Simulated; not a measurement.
# Where Cs sits on V(110)

Cs atoms on one face of a V(110) slab of four planes, one for every four atoms of the outermost plane. The atoms were relaxed with PBE. Deeper planes are drawn paler.

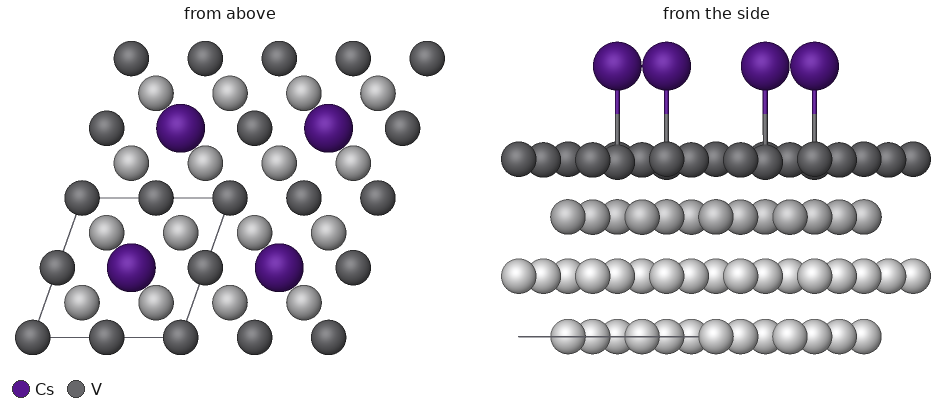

Each Cs sits on top of one atom, 3.33 Å above the outermost plane of V, with Cs–V distances of 3.40 Å. Whether another site would be lower in energy isn't told by this run.

The run (relaxation of atoms and DOS, PBE, CsV16, 17 atoms, k-mesh 6×6×1, cutoff 420 eV) took 9.3 min on 4 threads of Arm Neoverse V2, shared host.
